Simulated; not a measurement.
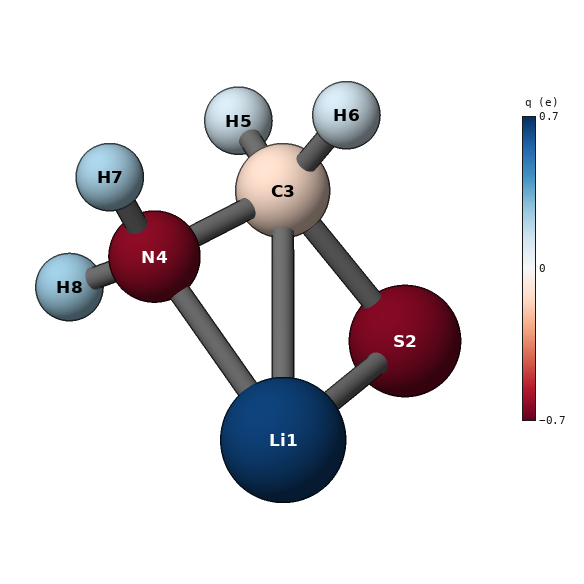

Atoms are coloured by their Mulliken charges. Computed geometry: PBE0-D4/def2-TZVP optimisation. No frequency run is at hand to confirm it as a minimum. Level of theory: RKS PBE0-D4/def2-TZVP.

Question: Which atom carries the highest charge (most positive or least negative)?

Answer: Li1 (0.66 e).

Question: And the lowest?

Answer: S2 (−0.65 e).

Give the Mulliken charges atom by atom.

```json
{"atom": "Li1", "value (e)": "0.66"}
{"atom": "S2", "value (e)": "−0.65"}
{"atom": "C3", "value (e)": "−0.13"}
{"atom": "N4", "value (e)": "−0.63"}
{"atom": "H5", "value (e)": "0.13"}
{"atom": "H6", "value (e)": "0.13"}
{"atom": "H7", "value (e)": "0.23"}
{"atom": "H8", "value (e)": "0.26"}
```

Mulliken values depend strongly on the basis set and can even reverse the polarity of a bond.

A run of the PBE0-D4/def2-TZVP calculation behind this (8 atoms in its input) took 19 s (wall time) on 2 threads of Arm Neoverse V2. The host was shared, so the time is rough. The program was a development build.
